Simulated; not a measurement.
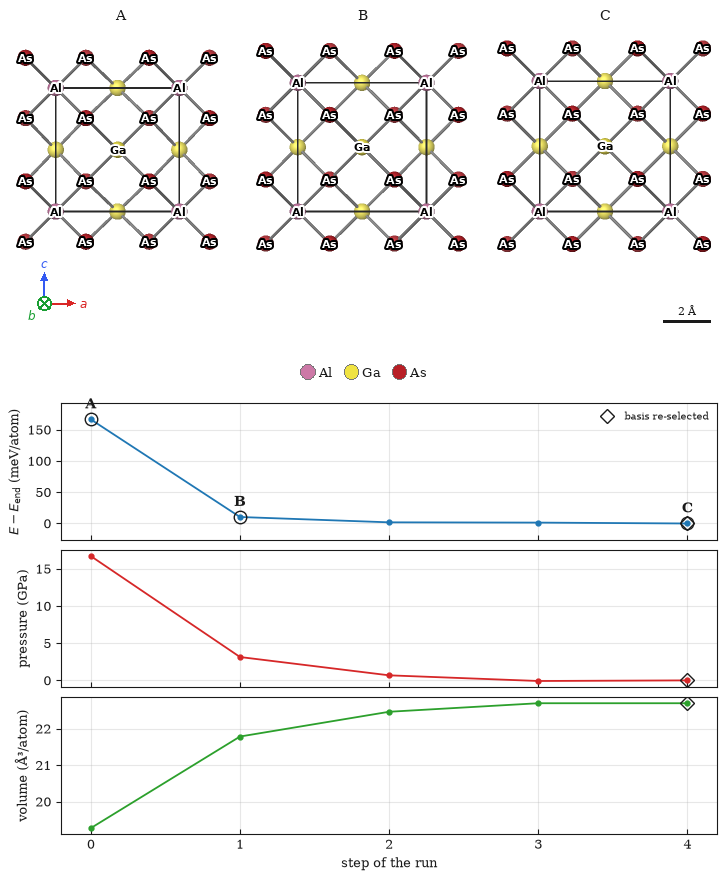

Frames of a relaxation of a crystal of AlGa$_{3}$As$_{4}$ (a generated structure, set up in P-43m) (coarse preliminary run), marked on the history of the run. The picture is a ball-and-stick view of the cell of the calculation, seen along the b axis.

Computed with an electronic-structure code, DFT PBEsol, scalar-relativistic, plane waves, PAW. Set-up: plane-wave cutoff 420 eV; k-point mesh 4 × 4 × 4; occupations gaussian; smearing width 0.1 eV; no spin polarisation; cell and atoms relaxed; force threshold 0.05 eV/Å; at most 80 steps.

**What happens along the run?**

Over 3 accepted moves (4 points after the start) the energy falls by 167 meV per atom. The largest force component goes from 0.61 to 0.0027 eV/Å. Pressure: 16.71 GPa at the start and 0.01 GPa at the end. At 1 point the geometry stayed and the basis and grid were re-selected for the new cell (energy shift of 1.4 meV per atom at most each time). The largest moves relative to the cell, 0.056 Å, are those of As atoms. Ga and Al stay in place. Cell: a = b = c 5.363 → 5.663 Å (+5.6 %). Volume +17.8 %. Among the contacts that change: Al–As 2.269 → 2.452 Å, As–Ga 2.340 → 2.452 Å. Among the angles between lasting bonds that change: As–Ga–As 111.9° → 109.5°. The space group stays P-43m (No. 215). Cost: 12 s on 4 threads of Arm Neoverse V2 (shared host), peak memory 0.58 GiB. Energy changes below include the shifts from bases selected anew. From step 0 to 1: As atoms move most (0.04 Å), volume +13.0 %, energy −156 meV per atom. From step 1 to 4: volume +4.2 %, energy −10.4 meV per atom.

| step | E − E(0), meV/atom | largest force component, eV/Å | pressure, GPa | volume, Å³/atom | note |
| --- | --- | --- | --- | --- | --- |
| 0 | 0.00 | 0.6088 | 16.71 | 19.276 |  |
| 1 | -156.13 | 0.1210 | 3.15 | 21.785 |  |
| 2 | -164.65 | 0.0270 | 0.69 | 22.464 |  |
| 3 | -165.09 | 0.0026 | -0.07 | 22.698 |  |
| 4 | -166.51 | 0.0027 | 0.01 | 22.698 | same geometry, new basis |
